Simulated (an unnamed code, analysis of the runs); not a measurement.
# Scatterers in a linear Ag chain, part 4 of 6

Wanted: T(E), conductance and thermopower of the chain with each of a few defects.

unnamed code; DFT PBE, plane waves, PAW; relaxation of a chain's period (the session's first sound run).

So far, conductance of the junction (G₀): step 5 (the open system, 13 atoms, spin none, defect F placed at …) 0.615. Also channels at the energy nearest the Fermi level, one spin: step 3 (the wire at its relaxed period) 1.

## (7) Relaxing the junction, 13 atoms, spin none, defect C set into the chain

This step: DFT PBE, plane waves, PAW; relaxation of a junction in a chain, ends held (unnamed code).

System of this step: linear Ag chain, C set into the chain. The cell holds 13 atoms: 12 Ag and 1 C. Cell: a = 7.500 Å, b = 7.500 Å, c = 33.339 Å, α = 90.0°, β = 90.0°, γ = 90.0°. Regions: held atoms, 7 atoms (7 Ag); free atoms, 6 atoms (5 Ag and 1 C). Vacuum lies along a and b. The structure's axis is c.

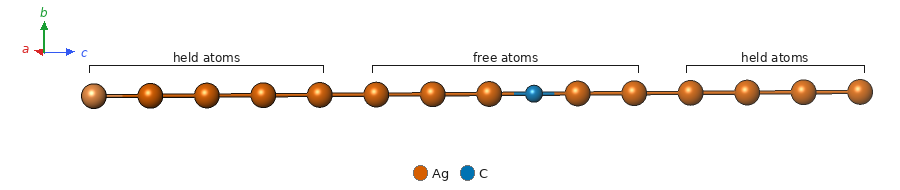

The cell of this step (silver orange, carbon blue). Some periodic images of atoms are drawn too.

6 atoms at the defect are free to relax, while 7 stay where the perfect chain has them, so that the ends still repeat as a lead.

Input file input.yaml:

```yaml
crystal:
  lattice:
    - [7.5, 0.0, 0.0]
    - [0.0, 7.5, 0.0]
    - [0.0, 0.0, 33.3392231622]
  atoms:
    - { symbol: Ag, position: [0.5, 0.5, 0.0] }
    - { symbol: Ag, position: [0.5, 0.5, 0.079578997] }
    - { symbol: Ag, position: [0.5, 0.5, 0.159157993] }
    - { symbol: Ag, position: [0.5, 0.5, 0.23873699] }
    - { symbol: Ag, position: [0.5, 0.5, 0.318315987] }
    - { symbol: Ag, position: [0.5, 0.5, 0.397894984] }
    - { symbol: Ag, position: [0.5, 0.5, 0.47747398] }
    - { symbol: Ag, position: [0.5, 0.5, 0.602105016] }
    - { symbol: Ag, position: [0.5, 0.5, 0.681684013] }
    - { symbol: Ag, position: [0.5, 0.5, 0.76126301] }
    - { symbol: Ag, position: [0.5, 0.5, 0.840842007] }
    - { symbol: Ag, position: [0.5, 0.5, 0.920421003] }
    - { symbol: C, position: [0.5, 0.5, 0.540447853] }
kpoints:
  mp_grid: { grid: [1, 1, 2] }
scf:
  occupations: { method: fermi_dirac, width: 0.05 }
hamiltonian:
  xc: pbe
relax:
  constraints: [{ sites: [0, 1, 2, 3, 9, 10, 11] }]
  f_tol: 0.03
  max_steps: 40
```

Launch:

```bash
$ dft run input.yaml --threads 4 --pin off --max-ram 8192MiB --backend cpu --events-out ev --progress --plain --runs-dir out
```

Numbers of over 12 decimals in the logs are rounded to 6 here.

Log:

```text
[...]
Crystal: 13 atoms, lattice volume = 1875.331 Å³
Basis set: ecut = 420 eV, 36679 PW (Γ), exchange–correlation on 108×108×450 points (8 copies of the dense FFT grid, shifted against one another)
Bands: 140, of which v1, the nominal top of the filled ones, is band 116 counted from 1 (115 counted from 0)
Symmetry: 8 space group operations
[...]
k-points: 2
[...]
SCF iter   1: F=—  HF=-91315.938089 eV  |F-HF|=—  |Δ(HF+E_count)|=         —  Δρ=3.94e-3  dr2=9.37e-1  ethr=1.77e-3  ⟨swp⟩=7.5  Hψ=1206  notcnv=0  defer=3
[...]
SCF iter  10: F=-91315.892754 eV  HF=-91315.892768 eV  |F-HF|=1.38e-5  |Δ(HF+E_count)|=   4.27e-6  Δρ=1.95e-5  dr2=2.09e-5  ethr=9.70e-9  ⟨swp⟩=4.0  Hψ=888  notcnv=0
SCF 1 converged in 10 iterations: F = -91315.892754 eV  dr2 = 2.09e-5
[...]
relax step   1: F+E_penalty+E_count = -91315.89275389 eV  Δ(F+E_penalty+E_count) = +0.000e0 eV  max|allowed force component| = 1.090e0 eV/Å  Δτ_max = 0.0000 Å  (10 SCF iters, dr2 threshold 2.25e-5 eV, accepted)
[...]
SCF iter   8: F=-91315.984284 eV  HF=-91315.984317 eV  |F-HF|=3.29e-5  |Δ(HF+E_count)|=   2.48e-5  Δρ=4.08e-5  dr2=7.01e-5  ethr=3.20e-8  ⟨swp⟩=3.0  Hψ=928  notcnv=0
SCF 2 converged in 8 iterations: F = -91315.984284 eV  dr2 = 7.01e-5
relax step   2: F+E_penalty+E_count = -91315.98428394 eV  Δ(F+E_penalty+E_count) = -9.153e-2 eV  max|allowed force component| = 5.080e-1 eV/Å  Δτ_max = 0.0699 Å  (8 SCF iters, dr2 threshold 7.42e-5 eV, accepted)
SCF iter   1: F=—  HF=-91316.013747 eV  |F-HF|=—  |Δ(HF+E_count)|=         —  Δρ=1.53e-3  dr2=6.25e-2  ethr=2.57e-4  ⟨swp⟩=6.0  Hψ=588  notcnv=0  defer=24
[...]
SCF iter   9: F=-91316.002816 eV  HF=-91316.002825 eV  |F-HF|=8.62e-6  |Δ(HF+E_count)|=   1.36e-6  Δρ=1.67e-5  dr2=1.52e-5  ethr=6.95e-9  ⟨swp⟩=3.0  Hψ=923  notcnv=0
SCF 3 converged in 9 iterations: F = -91316.002816 eV  dr2 = 1.52e-5
[...]
relax step   3: F+E_penalty+E_count = -91316.00281627 eV  Δ(F+E_penalty+E_count) = -1.853e-2 eV  max|allowed force component| = 9.618e-2 eV/Å  Δτ_max = 0.0531 Å  (9 SCF iters, dr2 threshold 1.61e-5 eV, accepted)
SCF iter   1: F=—  HF=-91316.004812 eV  |F-HF|=—  |Δ(HF+E_count)|=         —  Δρ=2.01e-4  dr2=1.09e-3  ethr=3.85e-6  ⟨swp⟩=3.0  Hψ=500  notcnv=0  defer=24
[...]
SCF iter  12: F=-91316.003280 eV  HF=-91316.003280 eV  |F-HF|=4.66e-8  |Δ(HF+E_count)|=   1.83e-8  Δρ=1.43e-6  dr2=7.12e-8  ethr=4.31e-11  ⟨swp⟩=3.0  Hψ=921  notcnv=0
SCF 4 converged in 12 iterations: F = -91316.003280 eV  dr2 = 7.12e-8
relax step   4: F+E_penalty+E_count = -91316.00327985 eV  Δ(F+E_penalty+E_count) = -4.636e-4 eV  max|allowed force component| = 1.712e-3 eV/Å  Δτ_max = 0.0061 Å  (12 SCF iters, accepted)
SCF converged after 12 iterations
Free energy (F): -91316.003280 eV
[...]
Internal energy: -91315.858751 eV  (E = F + TS)
E sigma→0 (E₀):  -91315.931015 eV
Entropy (-TS):   -0.144529 eV (-11.118 meV/atom)
Fermi energy:    -2.621550 eV
[...]
--- Forces (eV/Å), atoms counted from 1 ---
  atom   1  Ag     0.00000000     0.00000000    -0.00904328
  atom   2  Ag    -0.00000000     0.00000000     0.00812613
  atom   3  Ag    -0.00000000     0.00000000    -0.00551434
  atom   4  Ag    -0.00000000     0.00000000     0.14762004
  atom   5  Ag    -0.00000000     0.00000000    -0.00011685
  atom   6  Ag    -0.00000000     0.00000000    -0.00124431
  atom   7  Ag    -0.00000000     0.00000000     0.00171222
  atom   8  Ag    -0.00000000     0.00000000     0.00101418
  atom   9  Ag     0.00000000     0.00000000    -0.00070159
  atom  10  Ag     0.00000000     0.00000000    -0.13186839
  atom  11  Ag    -0.00000000     0.00000000    -0.02193106
  atom  12  Ag     0.00000000     0.00000000     0.01181068
  atom  13  C      0.00000000     0.00000000     0.00021656
  max |Σ_I F_I| component: 8.00e-5 eV/Å
--- Relaxed structure (4 steps of the walk, 4 accepted, 0 SCFs on fresh bases) ---
  F+E_penalty+E_count = -91316.00327985 eV   max|allowed force component| = 1.712e-3 eV/Å
  atoms:
    - { symbol: Ag, position: [0.5, 0.5, 0.0] }
    - { symbol: Ag, position: [0.5, 0.5, 0.079578997] }
    - { symbol: Ag, position: [0.5, 0.5, 0.159158] }
    - { symbol: Ag, position: [0.5, 0.5, 0.238737] }
    - { symbol: Ag, position: [0.5, 0.5, 0.319384] }
    - { symbol: Ag, position: [0.5, 0.5, 0.400354] }
    - { symbol: Ag, position: [0.5, 0.5, 0.480983] }
    - { symbol: Ag, position: [0.5, 0.5, 0.599593] }
    - { symbol: Ag, position: [0.5, 0.5, 0.680230] }
    - { symbol: Ag, position: [0.5, 0.5, 0.761263] }
    - { symbol: Ag, position: [0.5, 0.5, 0.840842] }
    - { symbol: Ag, position: [0.5, 0.5, 0.920421] }
    - { symbol: C, position: [0.5, 0.5, 0.540288] }
```

The job ended after 29 s (4 threads of Arm Neoverse V2, shared host; peak memory 2.5 GiB).

Step by step:

| step | energy less that of the first step (eV) | largest force component (eV/Å) |
| --- | --- | --- |
| 1 | 0.0000 | 1.0896 |
| 2 | -0.0915 | 0.5080 |
| 3 | -0.1101 | 0.0962 |
| 4 | -0.1105 | 0.0017 |

Forces are held to the 8 operations that the run works with; a distortion that breaks them can't arise in this run.

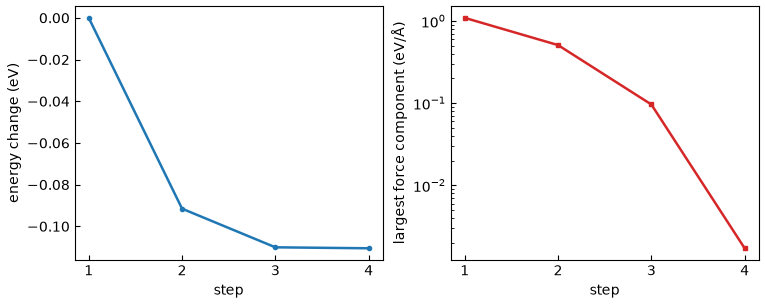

Energy and largest force along the relaxation.

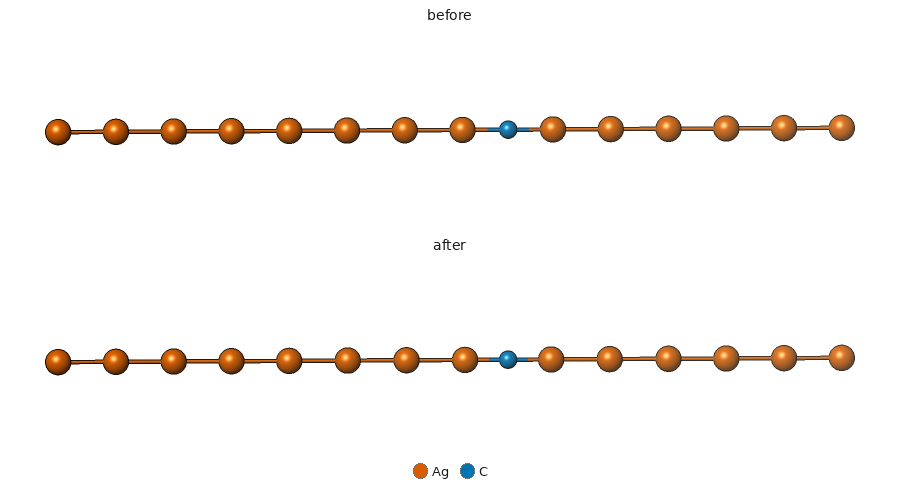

The structure before and after the relaxation, drawn at the same scale.

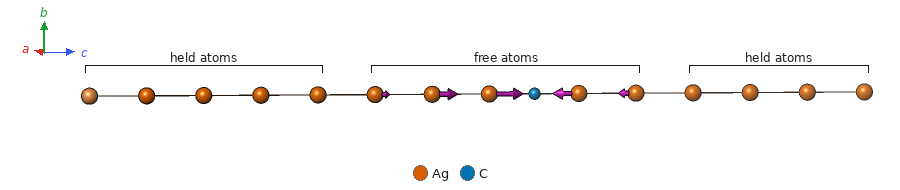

Displacements in the relaxation, exaggerated; the longest in the cell stands for 0.12 Å. Some periodic images of atoms are drawn too.

The atoms that moved most (Å):

| atom | dx | dy | dz | length |
| --- | --- | --- | --- | --- |
| Ag7 | 0.000 | 0.000 | 0.117 | 0.117 |
| Ag8 | 0.000 | 0.000 | -0.084 | 0.084 |
| Ag6 | 0.000 | 0.000 | 0.082 | 0.082 |
| Ag9 | 0.000 | 0.000 | -0.048 | 0.048 |
| Ag5 | 0.000 | 0.000 | 0.036 | 0.036 |
| C13 | 0.000 | 0.000 | -0.005 | 0.005 |

This step gave:

```
energy at zero smearing : -91315.9310 eV
```

The largest force component on a free atom ends at 0.002 eV/Å, under the limit of 0.03. C ends nearest to Ag at 1.98 Å and Ag at 1.98 Å.

## (8) The open system, 13 atoms, spin none, defect C set into the chain

This step: DFT PBE, plane waves, PAW; transmission of a junction in a chain (unnamed code).

The transmission is computed for this geometry in the same way.

Input file input.yaml:

```yaml
crystal:
  lattice:
    - [7.5, 0.0, 0.0]
    - [0.0, 7.5, 0.0]
    - [0.0, 0.0, 33.3392231622]
  atoms:
    - { symbol: Ag, position: [0.5, 0.5, 0.0] }
    - { symbol: Ag, position: [0.5, 0.5, 0.079578997] }
    - { symbol: Ag, position: [0.5, 0.5, 0.159157993] }
    - { symbol: Ag, position: [0.5, 0.5, 0.23873699] }
    - { symbol: Ag, position: [0.5, 0.5, 0.3193838786] }
    - { symbol: Ag, position: [0.5, 0.5, 0.4003536497] }
    - { symbol: Ag, position: [0.5, 0.5, 0.4809826916] }
    - { symbol: Ag, position: [0.5, 0.5, 0.5995932723] }
    - { symbol: Ag, position: [0.5, 0.5, 0.6802298344] }
    - { symbol: Ag, position: [0.5, 0.5, 0.76126301] }
    - { symbol: Ag, position: [0.5, 0.5, 0.840842007] }
    - { symbol: Ag, position: [0.5, 0.5, 0.920421003] }
    - { symbol: C, position: [0.5, 0.5, 0.5402876369] }
kpoints:
  mp_grid: { grid: [1, 1, 4] }
scf:
  occupations: { method: fermi_dirac, width: 0.05 }
hamiltonian:
  xc: pbe
output:
  transmission:
    e_range: [-2, 2]
    de: 0.035
    kmesh: [1, 1]
    reduced_basis: true
    leads: [[11, 0]]
  dos: { projected: true, e_range: [-4, 3] }
  write_potential: true
  write_density: true
  volumetric_format: npy
```

Log:

```text
[...]
Crystal: 13 atoms, lattice volume = 1875.331 Å³
Basis set: ecut = 420 eV, 36679 PW (Γ)
Bands: 140, of which v1, the nominal top of the filled ones, is band 116 counted from 1 (115 counted from 0)
Symmetry: 8 space group operations
[...]
k-points: 3 of 4 (time reversal used)
[...]
SCF iter   1: F=—  HF=-91316.036179 eV  |F-HF|=—  |Δ(HF+E_count)|=         —  Δρ=4.11e-3  dr2=9.81e-1  ethr=1.77e-3  ⟨swp⟩=7.7  Hψ=1828  notcnv=0  defer=5
[...]
SCF iter  13: F=-91315.991216 eV  HF=-91315.991216 eV  |F-HF|=6.27e-9  |Δ(HF+E_count)|=   2.73e-8  Δρ=8.63e-7  dr2=5.46e-8  ethr=4.31e-11  ⟨swp⟩=13.3  Hψ=1727  notcnv=0
SCF 1 converged in 13 iterations: F = -91315.991216 eV  dr2 = 5.46e-8
[...]
transmission: 42 of 252 steps passed
transmission: 84 of 252 steps passed
[...]
transmission: 252 of 252 steps passed
[...]
SCF converged after 13 iterations
Free energy (F): -91315.991216 eV
[...]
Internal energy: -91315.827223 eV  (E = F + TS)
E sigma→0 (E₀):  -91315.909219 eV
Entropy (-TS):   -0.163993 eV (-12.615 meV/atom)
Fermi energy:    -2.616512 eV
[...]
--- Band table (eV) ---
  k-point 0: bands = [... 112 lower, -3.5147, -3.1714, -3.0723, -2.5633, -2.5633, -2.4911, -2.2798, -1.4082, ... 20 higher]
  k-point 1: bands = [... 112 lower, -3.4622, -3.2546, -2.9726, -2.6128, -2.5633, -2.5633, -2.1461, -1.5433, ... 20 higher]
  k-point 2: bands = [... 112 lower, -3.4006, -3.3313, -2.8647, -2.7368, -2.5633, -2.5633, -2.0186, -1.6804, ... 20 higher]
--- Transmission ---
  basis      : 497 plane waves across, 42 finite elements along
  points     : 1, standing for a mesh of 1 x 1
[...]
filled         : 2.6 meV under the level at which it is neutral
    channels       : 1.000000e0 a spin
[...]
junction   : crystal 0 to crystal 0, 0.63 to 31.31 Å
    transmission   : 6.710455e-1 a spin
[...]
conductance    : 9.2069e13 S/m² at 300 K (9.2031e13 on every other energy)
[...]
resistance     : 3.6017e-3 Ω µm² beyond half of each lead's own
```

Wall time 46 s (4 threads); peak memory 3 GiB.

Numbers from this step:

| Item | Value |
| --- | --- |
| energy at zero smearing | -91315.9092 eV |
| transmission at the energy nearest the Fermi level, one spin | 0.6710 |
| step of the lead's Hamiltonian | 19.4 meV |
| conductance of the junction | 0.6684 G₀ |

Table of transmission, one spin by energy, zero at the Fermi level:

| energy (eV) | transmission, one spin |
| --- | --- |
| -2.0000 | 0.00615 |
| -1.7550 | 8.1e-5 |
| -1.5100 | 0 |
| -1.2650 | 0 |
| -0.9850 | 0.587 |
| -0.8100 | 0.754 |
| -0.7400 | 0.747 |
| -0.4950 | 0.724 |
| -0.2500 | 0.729 |
| -0.0050 | 0.671 |
| 0.2400 | 0.569 |
| 0.4850 | 0.476 |
| 0.7650 | 0.403 |
| 1.0100 | 0.364 |
| 1.2550 | 0.339 |
| 1.5000 | 0.320 |
| 1.7450 | 0.303 |

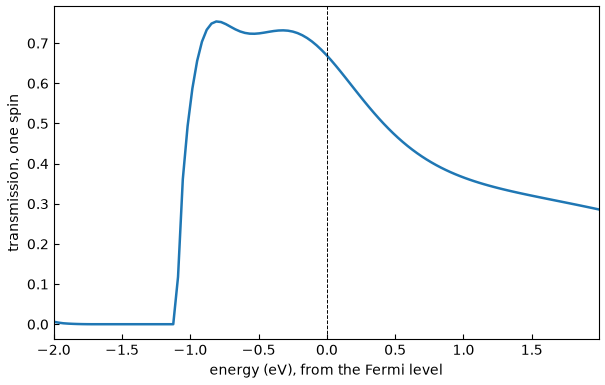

Transmission, one spin against energy.

Table of open channels of the lead, one spin by energy, zero at the Fermi level:

| energy (eV) | open channels of the lead, one spin |
| --- | --- |
| -2.000 | 3 |
| -1.790 | 1 |
| -1.615 | 0 |
| -1.405 | 0 |
| -1.195 | 0 |
| -0.985 | 1 |
| -0.810 | 1 |
| -0.600 | 1 |
| -0.390 | 1 |
| -0.215 | 1 |
| -0.005 | 1 |
| 0.205 | 1 |
| 0.415 | 1 |
| 0.590 | 1 |
| 0.800 | 1 |
| 1.010 | 1 |
| 1.185 | 1 |
| 1.395 | 1 |
| 1.605 | 1 |
| 1.815 | 1 |

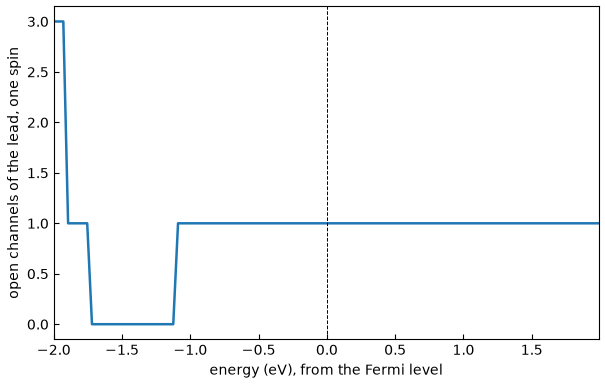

Open channels of the lead, one spin, plotted against energy.

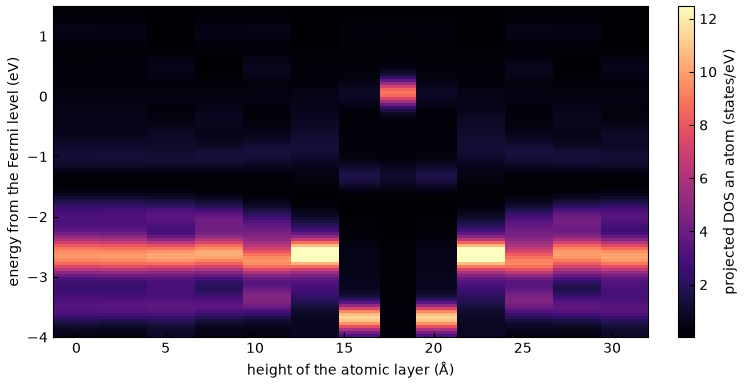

Projected DOS an atom over height of the atomic layer and energy from the Fermi level. Layers: Ag Ag Ag Ag Ag Ag Ag C Ag Ag Ag Ag Ag (hydrogen named only where alone); broadened by a Gaussian of 0.15 eV, since few k-points sample the long cell.

The conductance is 0.668 G₀, with 1 channel a spin open in the lead. The lead's Hamiltonian steps by 19.4 meV, which the program lets pass, though it counts in the error estimate.

## (9) Conductance and thermopower from T(E), 13 atoms

This step: Landauer integrals over the computed T(E), interpolated linearly between its energies (analysis of the runs above).

Numbers from this step:

```
conductance at 300 K, interpolated from T(E) : 0.6683 G₀
thermopower at 300 K                         : 3.966 μV/K
Lorenz number over L0                        : 0.9949
```

T(E) held rigid; rough near sharp steps of T(E). The conductance at 300 K by shift of the leads' level:

| shift of the leads' level (eV) | conductance at 300 K (G₀) |
| --- | --- |
| -1.00 | 0.519 |
| -0.75 | 0.747 |
| -0.50 | 0.725 |
| -0.25 | 0.727 |
| 0.00 | 0.668 |
| 0.25 | 0.565 |
| 0.50 | 0.471 |
| 0.75 | 0.407 |
| 1.00 | 0.366 |
| 1.25 | 0.340 |
| 1.50 | 0.320 |

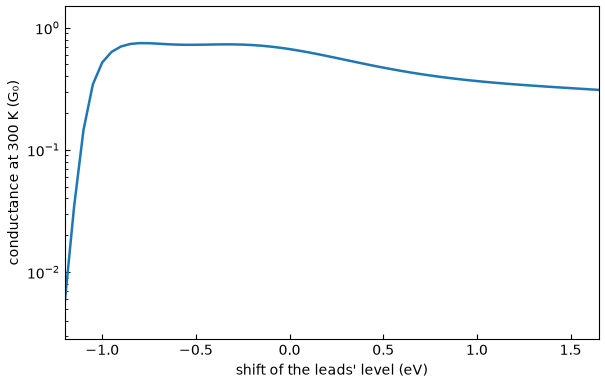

Conductance at 300 K against shift of the leads' level.

T(E) held rigid; rough near sharp steps of T(E). Thermopower at 300 K against shift of the leads' level:

| shift of the leads' level (eV) | thermopower at 300 K (μV/K) |
| --- | --- |
| -1.2 | -436 |
| -1.0 | -40.4 |
| -0.8 | -1.01 |
| -0.6 | 0.770 |
| -0.4 | -0.377 |
| -0.2 | 1.52 |
| 0.0 | 3.97 |
| 0.2 | 5.32 |
| 0.4 | 5.31 |
| 0.6 | 4.48 |
| 0.8 | 3.44 |
| 1.0 | 2.56 |
| 1.2 | 1.98 |
| 1.4 | 1.69 |
| 1.6 | 1.62 |

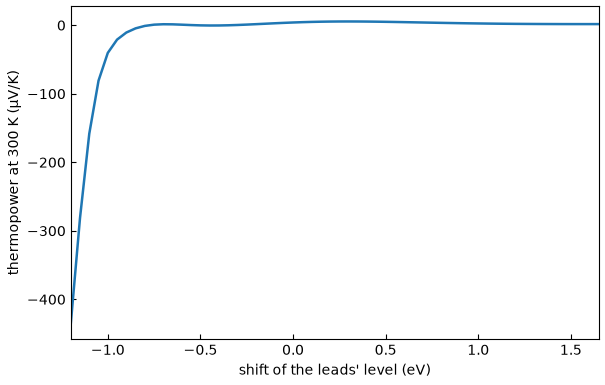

Thermopower at 300 K, plotted against shift of the leads' level.

The two levels move by half the bias each and T(E) is held rigid. Current from the zero-bias T(E) against bias:

| bias (V) | current from the zero-bias T(E) (μA) |
| --- | --- |
| 0.000 | 0 |
| 0.100 | 5.18 |
| 0.200 | 10.3 |
| 0.300 | 15.5 |
| 0.400 | 20.6 |
| 0.500 | 25.6 |
| 0.600 | 30.6 |
| 0.700 | 35.5 |
| 0.800 | 40.3 |
| 0.900 | 45.0 |
| 1.000 | 49.7 |
| 1.100 | 54.3 |
| 1.200 | 58.9 |
| 1.300 | 63.4 |
| 1.400 | 67.9 |
| 1.500 | 72.4 |
| 1.600 | 76.8 |
| 1.700 | 81.2 |
| 1.800 | 85.5 |
| 1.900 | 89.5 |
| 2.000 | 93.2 |

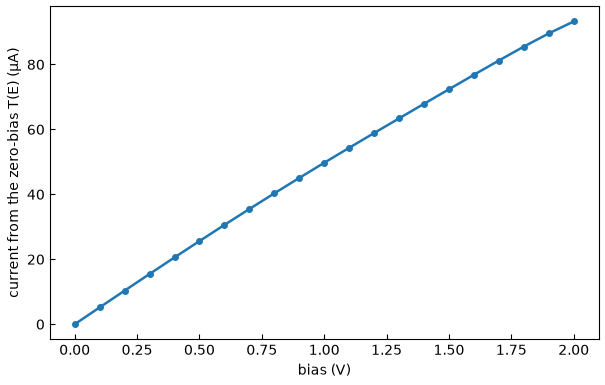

Current from the zero-bias T(E) against bias.

The thermopower is 3.97 μV/K. The Lorenz ratio is 0.99, where the Wiedemann-Franz law gives 1. Moving the level by up to 0.1 eV either way gives 2.8 to 4.8 μV/K.

[end of part 4 of 6]

[Logs are printed without paths, hosts, clocks, repeated set-up lines and the standing remarks that a program may print on its own settings, such as how far it seeks lower states.]

[Hosts, paths, dates, database ids (printed as entryN), source tags and the programs' standing remarks are cut or masked in the printed files.]
